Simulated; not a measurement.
Molecular dynamics, with input and output: Nb16N (part 1 of 2)

- system: Nb16N (defect cell, 17 atoms in the cell)
- method: DFT PBE, scalar-relativistic, plane waves, PAW, no spin polarisation

It belongs to a series of runs on one base structure; here: dynamics from the last frame of the run before. Figures and captions count atoms from 1; the log counts them from 0 in places.

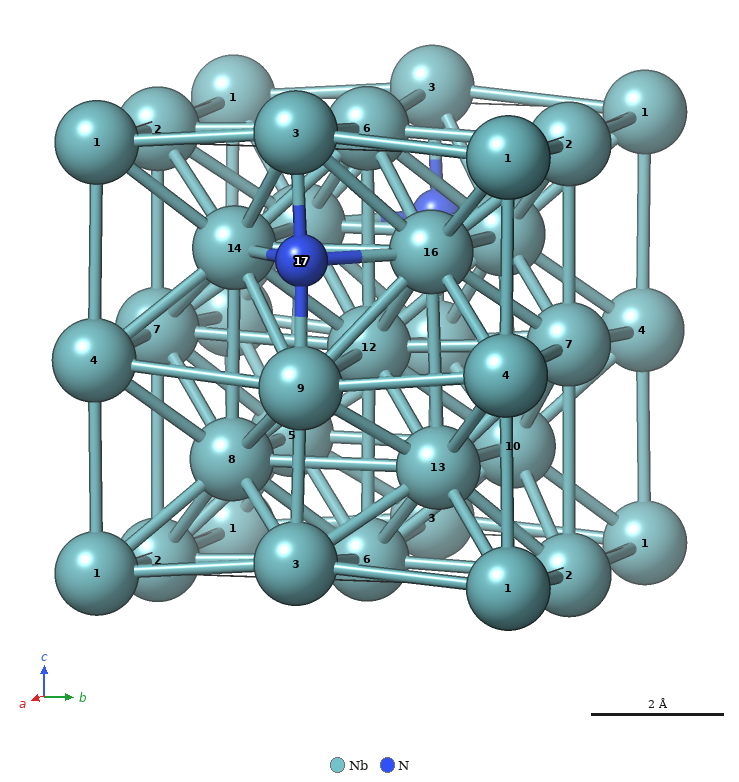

Fig. 1: The starting structure (ball-and-stick view of the cell of the calculation, seen slightly off an axis; atoms are numbered from 1 in the order of the input). An atom can appear more than once, as a periodic image.

### Input
```yaml
crystal:
  lattice:
    - [6.6, 0.0, 0.0]
    - [0.0, 6.6, 0.0]
    - [0.0, 0.0, 6.6]
  atoms:
    - { symbol: Nb, position: [-0.00070042, -0.00087219, -0.00541733] }
    - { symbol: Nb, position: [0.50697257, -0.01613756, -0.0263974] }
    - { symbol: Nb, position: [0.01192503, 0.48668344, 0.03575134] }
    - { symbol: Nb, position: [0.00240639, -0.00621721, 0.4890742] }
    - { symbol: Nb, position: [0.26275787, 0.22814271, 0.24660272] }
    - { symbol: Nb, position: [0.50670678, 0.49273319, -0.00746517] }
    - { symbol: Nb, position: [0.49775374, -0.02043456, 0.50744388] }
    - { symbol: Nb, position: [0.74265639, 0.24243786, 0.24145697] }
    - { symbol: Nb, position: [0.0193804, 0.50135076, 0.44426492] }
    - { symbol: Nb, position: [0.24465363, 0.76121983, 0.23671692] }
    - { symbol: Nb, position: [0.25366424, 0.25420644, 0.73329454] }
    - { symbol: Nb, position: [0.50467264, 0.49712442, 0.48456683] }
    - { symbol: Nb, position: [0.74164556, 0.74366275, 0.23938028] }
    - { symbol: Nb, position: [0.76905998, 0.257499, 0.7351069] }
    - { symbol: Nb, position: [0.2507629, 0.73829275, 0.72868792] }
    - { symbol: Nb, position: [0.76398078, 0.73361206, 0.74141783] }
    - { symbol: "N", position: [0.00523267, 0.49864296, 0.73859605] }
basis:
  ecutwfc: 420.0
kpoints:
  mp_grid: { grid: [2, 2, 2] }
hamiltonian:
  xc: pbe
scf:
  occupations: { method: fermi_dirac, width: 0.1 }
  lower_state_search: "off"
md:
  timestep: 1
  n_steps: 300
  ensemble: nvt_langevin
  temperature: 840.0
  initial_velocities: maxwell_boltzmann
  seed: 300350
  friction: 0.02
```

Machine: 2 threads of Arm Neoverse V1, 24 GiB of memory available, shared host.

Run as:
```bash
dft run input.yaml --threads 2 --pin off --max-ram 5120MiB --backend cpu --events-out ev --progress --plain --runs-dir out
```

### What the program printed
```
Warning: md: disabling space-group detection — thermal motion breaks the input geometry's symmetry, so no spatial operation reduces the k-mesh or symmetrises the density; time reversal is kept, so that k and −k are solved as one point where they differ and the mesh holds both, and exact exchange and, on two spinor components, a DFT+U term hold to it where the run has them: on two components no moment then forms, and a state that bears one, which a typed moment (crystal.atoms[].spin; refused beside efield: under a hybrid functional) reaches, can lie lower, under hf by electronvolts; crystal.symmetry.detect: false (a key that needs symmetry detection or time reversal refuses this as the deck is read) with time_reversal: false beside it drops time reversal too
Engine: dft, aarch64-unknown-linux-gnu
Pseudopotentials: kind: paw
Pseudopotential: Nb, paw, valence charge 13, recommended cutoff 420 eV (normal), Nb.paw
Pseudopotential: N, paw, valence charge 5, recommended cutoff 420 eV (normal), N.paw
Functional definition: PBE
  parameter kappa = 0.804
  parameter beta = 0.06672455060314922
  exchange = pbe_x(kappa = kappa, mu = beta*pi^2/3)
  correlation = pbe_c(beta = beta)
Crystal: 17 atoms, lattice volume = 287.496 Å³
Basis set: ecut = 420 eV, 5575 PW (Γ), exchange–correlation on 90×90×90 points (8 copies of the dense FFT grid, shifted against one another)
Bands: 128, of which v1, the nominal top of the filled ones, is band 107 counted from 1 (106 counted from 0)
Symmetry: 1 space group operations
k-points: 8
Non-local potential: Nb, projectors of the file, l = 0: 3, l = 1: 2, l = 2: 2, l = 3: 1
Non-local potential: N, projectors of the file, l = 0: 2, l = 1: 2, l = 2: 1
PAW form: soft (Blöchl's): semilocal exchange-correlation on the pseudo side does not see the compensation charge
PAW one-centre angular grid: Nb, 590 points (default); XC on 64 Gauss nodes
PAW one-centre angular grid: N, 110 points (default); XC on 64 Gauss nodes
Initial density: superposition of atomic densities (neutral atoms: chi_scale 0, normalization atom), corrected by the library's trained network
Initial wavefunctions: pseudopotential atomic-orbital guess
Functional: x = pbe(κ = 0.804, μ = 0.2195149727645171), c = pbe(β = 0.06672455060314922)
SCF iter   1: F=—  HF=-73222.777992 eV  |F-HF|=—  |Δ(HF+E_count)|=         —  Δρ=8.49e-3  dr2=2.39e-1  ethr=1.77e-3  ⟨swp⟩=5.4  Hψ=4129  notcnv=0  defer=6
preconditioner: auto → Kerker (q_TF=auto, 2.595 Å⁻¹)  [metal: Δε(μ)=0.064 eV  Ē_g=4.200 eV  σ=0.100 eV  W_gap=0.16  n_scr=80 (ndim 8)  ℏωp=20.2 eV  f_vac=0.000  D(μ)=13.97/eV (n_scr^D=122)]
SCF iter   2: F=—  HF=-73222.751255 eV  |F-HF|=—  |Δ(HF+E_count)|=   2.67e-2  Δρ=4.98e-3  dr2=7.17e-2  ethr=1.12e-4  ⟨swp⟩=1.1  Hψ=1187  notcnv=0  defer=3
SCF iter   3: F=—  HF=-73222.740535 eV  |F-HF|=—  |Δ(HF+E_count)|=   1.07e-2  Δρ=6.89e-4  dr2=1.49e-3  ethr=3.37e-5  ⟨swp⟩=2.0  Hψ=1281  notcnv=0  defer=3
SCF iter   4: F=—  HF=-73222.740392 eV  |F-HF|=—  |Δ(HF+E_count)|=   1.43e-4  Δρ=1.71e-4  dr2=6.38e-5  ethr=6.99e-7  ⟨swp⟩=2.0  Hψ=1366  notcnv=0  defer=3
SCF iter   5: F=—  HF=-73222.740402 eV  |F-HF|=—  |Δ(HF+E_count)|=   1.01e-5  Δρ=4.31e-5  dr2=6.03e-6  ethr=3.00e-8  ⟨swp⟩=2.0  Hψ=1382  notcnv=0  defer=3
SCF iter   6: F=—  HF=-73222.740136 eV  |F-HF|=—  |Δ(HF+E_count)|=   2.66e-4  Δρ=9.57e-6  dr2=2.83e-7  ethr=2.83e-9  ⟨swp⟩=2.0  Hψ=1375  notcnv=0  defer=3
SCF iter   7: F=—  HF=-73222.740136 eV  |F-HF|=—  |Δ(HF+E_count)|=   2.29e-8  Δρ=2.18e-6  dr2=2.15e-8  ethr=1.33e-10  ⟨swp⟩=2.1  Hψ=1430  notcnv=0  defer=3
SCF iter   8: F=-73222.740136 eV  HF=-73222.740136 eV  |F-HF|=1.60e-10  |Δ(HF+E_count)|=   2.23e-9  Δρ=4.14e-7  dr2=4.83e-10  ethr=7.98e-12  ⟨swp⟩=4.0  Hψ=2898  notcnv=0
SCF 1 converged in 8 iterations: F = -73222.740136 eV  dr2 = 4.83e-10
  greatest PAW one-centre occupation: 0.998 electrons in one spin orbital (limit 2), on the Nb atom at site 2 (counted from 0), in its partial waves of l = 0
md step     0: t =     0.00 fs  T =   790.6 K  F+E_penalty+E_count = -73222.74013638 eV  E_kin = 1.737254 eV  (8 SCF iters)
Initial density: handed on by an earlier stage of this run
Initial wavefunctions: those handed on with the density
iter 1 solved again at ethr=4.61e-6 eV; its pass at ethr=3.10e-3 eV (dr2=9.82e-3 eV) is discarded
SCF iter   1: F=—  HF=-73222.748858 eV  |F-HF|=—  |Δ(HF+E_count)|=         —  Δρ=1.00e-3  dr2=9.92e-3  ethr=4.61e-6  ⟨swp⟩=2.1  Hψ=4461  notcnv=0
preconditioner: auto → Kerker (q_TF=auto, 2.595 Å⁻¹)  [metal: Δε(μ)=0.034 eV  Ē_g=4.188 eV  σ=0.100 eV  W_gap=0.09  n_scr=80 (ndim 8)  ℏωp=20.2 eV  f_vac=0.000  D(μ)=14.59/eV (n_scr^D=146)]
SCF iter   2: F=—  HF=-73222.748241 eV  |F-HF|=—  |Δ(HF+E_count)|=   6.16e-4  Δρ=5.29e-4  dr2=2.42e-3  ethr=4.61e-6  ⟨swp⟩=1.0  Hψ=1024  notcnv=0
SCF iter   3: F=—  HF=-73222.748018 eV  |F-HF|=—  |Δ(HF+E_count)|=   2.24e-4  Δρ=8.60e-5  dr2=2.75e-5  ethr=1.13e-6  ⟨swp⟩=1.9  Hψ=1078  notcnv=0
SCF iter   4: F=—  HF=-73222.748036 eV  |F-HF|=—  |Δ(HF+E_count)|=   1.81e-5  Δρ=1.53e-5  dr2=6.98e-7  ethr=1.29e-8  ⟨swp⟩=2.0  Hψ=1416  notcnv=0
SCF iter   5: F=—  HF=-73222.747770 eV  |F-HF|=—  |Δ(HF+E_count)|=   2.66e-4  Δρ=5.25e-6  dr2=6.76e-8  ethr=3.28e-10  ⟨swp⟩=2.1  Hψ=1468  notcnv=0
SCF iter   6: F=-73222.747770 eV  HF=-73222.747770 eV  |F-HF|=1.69e-9  |Δ(HF+E_count)|=   1.24e-8  Δρ=1.05e-6  dr2=3.44e-9  ethr=7.98e-12  ⟨swp⟩=4.0  Hψ=3082  notcnv=0
SCF 2 converged in 6 iterations: F = -73222.747770 eV  dr2 = 3.44e-9
md step     1: t =     1.00 fs  T =   822.0 K  F+E_penalty+E_count = -73222.74776985 eV  E_kin = 1.806329 eV  (6 SCF iters)
[... from here on the SCF iterations and repeated set-up lines of each step are left out, up to the last step ...]
SCF 3 converged in 6 iterations: F = -73222.751390 eV  dr2 = 3.34e-9
md step     2: t =     2.00 fs  T =   763.5 K  F+E_penalty+E_count = -73222.75138987 eV  E_kin = 1.677738 eV  (6 SCF iters)
md step     3: t =     3.00 fs  T =   735.4 K  F+E_penalty+E_count = -73222.75331070 eV  E_kin = 1.616032 eV  (6 SCF iters)
md step     4: t =     4.00 fs  T =   749.2 K  F+E_penalty+E_count = -73222.75491327 eV  E_kin = 1.646221 eV  (6 SCF iters)
md step     5: t =     5.00 fs  T =   739.6 K  F+E_penalty+E_count = -73222.75202338 eV  E_kin = 1.625180 eV  (5 SCF iters)
md step     6: t =     6.00 fs  T =   751.4 K  F+E_penalty+E_count = -73222.74450708 eV  E_kin = 1.651100 eV  (4 SCF iters)
md step     7: t =     7.00 fs  T =   792.7 K  F+E_penalty+E_count = -73222.73233585 eV  E_kin = 1.741887 eV  (5 SCF iters)
md step     8: t =     8.00 fs  T =   854.6 K  F+E_penalty+E_count = -73222.71604573 eV  E_kin = 1.877978 eV  (4 SCF iters)
md step     9: t =     9.00 fs  T =   892.3 K  F+E_penalty+E_count = -73222.69698479 eV  E_kin = 1.960766 eV  (5 SCF iters)
md step    10: t =    10.00 fs  T =   962.7 K  F+E_penalty+E_count = -73222.67546244 eV  E_kin = 2.115356 eV  (6 SCF iters)
md step    11: t =    11.00 fs  T =   915.2 K  F+E_penalty+E_count = -73222.65231337 eV  E_kin = 2.010994 eV  (5 SCF iters)
md step    12: t =    12.00 fs  T =   835.2 K  F+E_penalty+E_count = -73222.62824024 eV  E_kin = 1.835184 eV  (5 SCF iters)
md step    13: t =    13.00 fs  T =   767.0 K  F+E_penalty+E_count = -73222.60276547 eV  E_kin = 1.685518 eV  (5 SCF iters)
md step    14: t =    14.00 fs  T =   803.1 K  F+E_penalty+E_count = -73222.57575423 eV  E_kin = 1.764854 eV  (5 SCF iters)
md step    15: t =    15.00 fs  T =   729.4 K  F+E_penalty+E_count = -73222.54841543 eV  E_kin = 1.602758 eV  (4 SCF iters)
md step    16: t =    16.00 fs  T =   714.7 K  F+E_penalty+E_count = -73222.52097096 eV  E_kin = 1.570486 eV  (4 SCF iters)
md step    17: t =    17.00 fs  T =   631.7 K  F+E_penalty+E_count = -73222.49404738 eV  E_kin = 1.388110 eV  (5 SCF iters)
md step    18: t =    18.00 fs  T =   680.5 K  F+E_penalty+E_count = -73222.46742848 eV  E_kin = 1.495313 eV  (5 SCF iters)
md step    19: t =    19.00 fs  T =   732.6 K  F+E_penalty+E_count = -73222.44114308 eV  E_kin = 1.609724 eV  (5 SCF iters)
md step    20: t =    20.00 fs  T =   731.3 K  F+E_penalty+E_count = -73222.41330278 eV  E_kin = 1.607082 eV  (6 SCF iters)
md step    21: t =    21.00 fs  T =   703.9 K  F+E_penalty+E_count = -73222.38295231 eV  E_kin = 1.546829 eV  (5 SCF iters)
md step    22: t =    22.00 fs  T =   741.9 K  F+E_penalty+E_count = -73222.35086030 eV  E_kin = 1.630199 eV  (5 SCF iters)
md step    23: t =    23.00 fs  T =   743.4 K  F+E_penalty+E_count = -73222.31814940 eV  E_kin = 1.633496 eV  (5 SCF iters)
md step    24: t =    24.00 fs  T =   776.8 K  F+E_penalty+E_count = -73222.28575699 eV  E_kin = 1.706861 eV  (4 SCF iters)
md step    25: t =    25.00 fs  T =   761.1 K  F+E_penalty+E_count = -73222.25192438 eV  E_kin = 1.672521 eV  (5 SCF iters)
md step    26: t =    26.00 fs  T =   752.1 K  F+E_penalty+E_count = -73222.21812080 eV  E_kin = 1.652591 eV  (4 SCF iters)
md step    27: t =    27.00 fs  T =   798.7 K  F+E_penalty+E_count = -73222.18527735 eV  E_kin = 1.755185 eV  (5 SCF iters)
md step    28: t =    28.00 fs  T =   805.8 K  F+E_penalty+E_count = -73222.15162634 eV  E_kin = 1.770785 eV  (4 SCF iters)
md step    29: t =    29.00 fs  T =   869.9 K  F+E_penalty+E_count = -73222.11657089 eV  E_kin = 1.911594 eV  (5 SCF iters)
md step    30: t =    30.00 fs  T =   881.7 K  F+E_penalty+E_count = -73222.07803704 eV  E_kin = 1.937444 eV  (6 SCF iters)
md step    31: t =    31.00 fs  T =   882.4 K  F+E_penalty+E_count = -73222.03492085 eV  E_kin = 1.939089 eV  (5 SCF iters)
md step    32: t =    32.00 fs  T =   888.7 K  F+E_penalty+E_count = -73221.99076778 eV  E_kin = 1.952838 eV  (5 SCF iters)
md step    33: t =    33.00 fs  T =   816.5 K  F+E_penalty+E_count = -73221.94744679 eV  E_kin = 1.794245 eV  (5 SCF iters)
md step    34: t =    34.00 fs  T =   847.7 K  F+E_penalty+E_count = -73221.90258764 eV  E_kin = 1.862688 eV  (5 SCF iters)
md step    35: t =    35.00 fs  T =   826.9 K  F+E_penalty+E_count = -73221.85437120 eV  E_kin = 1.817076 eV  (4 SCF iters)
md step    36: t =    36.00 fs  T =   786.5 K  F+E_penalty+E_count = -73221.80458404 eV  E_kin = 1.728359 eV  (5 SCF iters)
md step    37: t =    37.00 fs  T =   750.7 K  F+E_penalty+E_count = -73221.75276081 eV  E_kin = 1.649574 eV  (4 SCF iters)
md step    38: t =    38.00 fs  T =   730.5 K  F+E_penalty+E_count = -73221.70001623 eV  E_kin = 1.605167 eV  (4 SCF iters)
md step    39: t =    39.00 fs  T =   668.6 K  F+E_penalty+E_count = -73221.65167460 eV  E_kin = 1.469171 eV  (5 SCF iters)
md step    40: t =    40.00 fs  T =   618.4 K  F+E_penalty+E_count = -73221.60959565 eV  E_kin = 1.358930 eV  (6 SCF iters)
md step    41: t =    41.00 fs  T =   555.0 K  F+E_penalty+E_count = -73221.56968664 eV  E_kin = 1.219530 eV  (4 SCF iters)
md step    42: t =    42.00 fs  T =   561.5 K  F+E_penalty+E_count = -73221.53313294 eV  E_kin = 1.233892 eV  (5 SCF iters)
md step    43: t =    43.00 fs  T =   583.1 K  F+E_penalty+E_count = -73221.50020486 eV  E_kin = 1.281215 eV  (5 SCF iters)
md step    44: t =    44.00 fs  T =   614.4 K  F+E_penalty+E_count = -73221.46614348 eV  E_kin = 1.350117 eV  (5 SCF iters)
md step    45: t =    45.00 fs  T =   586.6 K  F+E_penalty+E_count = -73221.43178022 eV  E_kin = 1.288955 eV  (5 SCF iters)
md step    46: t =    46.00 fs  T =   549.5 K  F+E_penalty+E_count = -73221.40034578 eV  E_kin = 1.207480 eV  (4 SCF iters)
md step    47: t =    47.00 fs  T =   559.2 K  F+E_penalty+E_count = -73221.37304151 eV  E_kin = 1.228691 eV  (5 SCF iters)
md step    48: t =    48.00 fs  T =   488.5 K  F+E_penalty+E_count = -73221.35050605 eV  E_kin = 1.073524 eV  (4 SCF iters)
md step    49: t =    49.00 fs  T =   539.6 K  F+E_penalty+E_count = -73221.33435081 eV  E_kin = 1.185800 eV  (5 SCF iters)
md step    50: t =    50.00 fs  T =   491.1 K  F+E_penalty+E_count = -73221.32331639 eV  E_kin = 1.079052 eV  (6 SCF iters)
md step    51: t =    51.00 fs  T =   504.6 K  F+E_penalty+E_count = -73221.31560616 eV  E_kin = 1.108921 eV  (4 SCF iters)
md step    52: t =    52.00 fs  T =   474.2 K  F+E_penalty+E_count = -73221.31001089 eV  E_kin = 1.041925 eV  (5 SCF iters)
md step    53: t =    53.00 fs  T =   504.4 K  F+E_penalty+E_count = -73221.30316101 eV  E_kin = 1.108463 eV  (5 SCF iters)
md step    54: t =    54.00 fs  T =   450.7 K  F+E_penalty+E_count = -73221.29593094 eV  E_kin = 0.990320 eV  (4 SCF iters)
md step    55: t =    55.00 fs  T =   502.0 K  F+E_penalty+E_count = -73221.28764441 eV  E_kin = 1.103200 eV  (5 SCF iters)
md step    56: t =    56.00 fs  T =   540.8 K  F+E_penalty+E_count = -73221.27843457 eV  E_kin = 1.188312 eV  (4 SCF iters)
md step    57: t =    57.00 fs  T =   563.9 K  F+E_penalty+E_count = -73221.27090113 eV  E_kin = 1.239073 eV  (5 SCF iters)
md step    58: t =    58.00 fs  T =   587.6 K  F+E_penalty+E_count = -73221.26745909 eV  E_kin = 1.291140 eV  (5 SCF iters)
md step    59: t =    59.00 fs  T =   660.3 K  F+E_penalty+E_count = -73221.26658447 eV  E_kin = 1.450913 eV  (5 SCF iters)
md step    60: t =    60.00 fs  T =   643.9 K  F+E_penalty+E_count = -73221.26468346 eV  E_kin = 1.414875 eV  (6 SCF iters)
md step    61: t =    61.00 fs  T =   670.7 K  F+E_penalty+E_count = -73221.26203924 eV  E_kin = 1.473880 eV  (4 SCF iters)
md step    62: t =    62.00 fs  T =   698.8 K  F+E_penalty+E_count = -73221.25974928 eV  E_kin = 1.535574 eV  (4 SCF iters)
md step    63: t =    63.00 fs  T =   645.6 K  F+E_penalty+E_count = -73221.26031464 eV  E_kin = 1.418685 eV  (5 SCF iters)
md step    64: t =    64.00 fs  T =   553.3 K  F+E_penalty+E_count = -73221.26293087 eV  E_kin = 1.215852 eV  (4 SCF iters)
md step    65: t =    65.00 fs  T =   538.2 K  F+E_penalty+E_count = -73221.26426690 eV  E_kin = 1.182556 eV  (4 SCF iters)
md step    66: t =    66.00 fs  T =   501.0 K  F+E_penalty+E_count = -73221.26591813 eV  E_kin = 1.100904 eV  (4 SCF iters)
md step    67: t =    67.00 fs  T =   527.1 K  F+E_penalty+E_count = -73221.27153828 eV  E_kin = 1.158353 eV  (5 SCF iters)
md step    68: t =    68.00 fs  T =   501.3 K  F+E_penalty+E_count = -73221.27653874 eV  E_kin = 1.101637 eV  (4 SCF iters)
md step    69: t =    69.00 fs  T =   491.7 K  F+E_penalty+E_count = -73221.27756236 eV  E_kin = 1.080365 eV  (5 SCF iters)
md step    70: t =    70.00 fs  T =   435.6 K  F+E_penalty+E_count = -73221.27417419 eV  E_kin = 0.957128 eV  (6 SCF iters)
md step    71: t =    71.00 fs  T =   476.0 K  F+E_penalty+E_count = -73221.26786369 eV  E_kin = 1.046071 eV  (4 SCF iters)
md step    72: t =    72.00 fs  T =   512.0 K  F+E_penalty+E_count = -73221.25825598 eV  E_kin = 1.125008 eV  (5 SCF iters)
md step    73: t =    73.00 fs  T =   539.3 K  F+E_penalty+E_count = -73221.24491773 eV  E_kin = 1.185135 eV  (5 SCF iters)
md step    74: t =    74.00 fs  T =   516.3 K  F+E_penalty+E_count = -73221.22943969 eV  E_kin = 1.134550 eV  (5 SCF iters)
md step    75: t =    75.00 fs  T =   483.5 K  F+E_penalty+E_count = -73221.21585303 eV  E_kin = 1.062470 eV  (4 SCF iters)
md step    76: t =    76.00 fs  T =   524.5 K  F+E_penalty+E_count = -73221.20663044 eV  E_kin = 1.152541 eV  (5 SCF iters)
md step    77: t =    77.00 fs  T =   563.3 K  F+E_penalty+E_count = -73221.19822196 eV  E_kin = 1.237747 eV  (4 SCF iters)
md step    78: t =    78.00 fs  T =   531.7 K  F+E_penalty+E_count = -73221.18851970 eV  E_kin = 1.168452 eV  (5 SCF iters)
md step    79: t =    79.00 fs  T =   532.5 K  F+E_penalty+E_count = -73221.17883224 eV  E_kin = 1.170185 eV  (4 SCF iters)
md step    80: t =    80.00 fs  T =   501.3 K  F+E_penalty+E_count = -73221.17039261 eV  E_kin = 1.101590 eV  (6 SCF iters)
md step    81: t =    81.00 fs  T =   553.3 K  F+E_penalty+E_count = -73221.16479075 eV  E_kin = 1.215780 eV  (5 SCF iters)
md step    82: t =    82.00 fs  T =   575.8 K  F+E_penalty+E_count = -73221.16206588 eV  E_kin = 1.265178 eV  (5 SCF iters)
md step    83: t =    83.00 fs  T =   556.7 K  F+E_penalty+E_count = -73221.16197684 eV  E_kin = 1.223283 eV  (5 SCF iters)
md step    84: t =    84.00 fs  T =   613.5 K  F+E_penalty+E_count = -73221.16504585 eV  E_kin = 1.348033 eV  (4 SCF iters)
md step    85: t =    85.00 fs  T =   652.9 K  F+E_penalty+E_count = -73221.17274066 eV  E_kin = 1.434696 eV  (5 SCF iters)
md step    86: t =    86.00 fs  T =   730.5 K  F+E_penalty+E_count = -73221.18194012 eV  E_kin = 1.605288 eV  (4 SCF iters)
md step    87: t =    87.00 fs  T =   771.9 K  F+E_penalty+E_count = -73221.19291208 eV  E_kin = 1.696287 eV  (4 SCF iters)
md step    88: t =    88.00 fs  T =   765.1 K  F+E_penalty+E_count = -73221.20748971 eV  E_kin = 1.681227 eV  (5 SCF iters)
md step    89: t =    89.00 fs  T =   753.8 K  F+E_penalty+E_count = -73221.21833437 eV  E_kin = 1.656310 eV  (5 SCF iters)
md step    90: t =    90.00 fs  T =   726.7 K  F+E_penalty+E_count = -73221.22431512 eV  E_kin = 1.596806 eV  (6 SCF iters)
md step    91: t =    91.00 fs  T =   781.9 K  F+E_penalty+E_count = -73221.23114252 eV  E_kin = 1.718264 eV  (5 SCF iters)
md step    92: t =    92.00 fs  T =   774.7 K  F+E_penalty+E_count = -73221.23840628 eV  E_kin = 1.702319 eV  (4 SCF iters)
md step    93: t =    93.00 fs  T =   828.9 K  F+E_penalty+E_count = -73221.24670545 eV  E_kin = 1.821348 eV  (5 SCF iters)
md step    94: t =    94.00 fs  T =   887.6 K  F+E_penalty+E_count = -73221.25738168 eV  E_kin = 1.950332 eV  (5 SCF iters)
```

The PBE dynamics run behind this (17 atoms in its input) took 31 min of wall time on 2 threads of Arm Neoverse V1. The machine was shared, and the program was a development build.
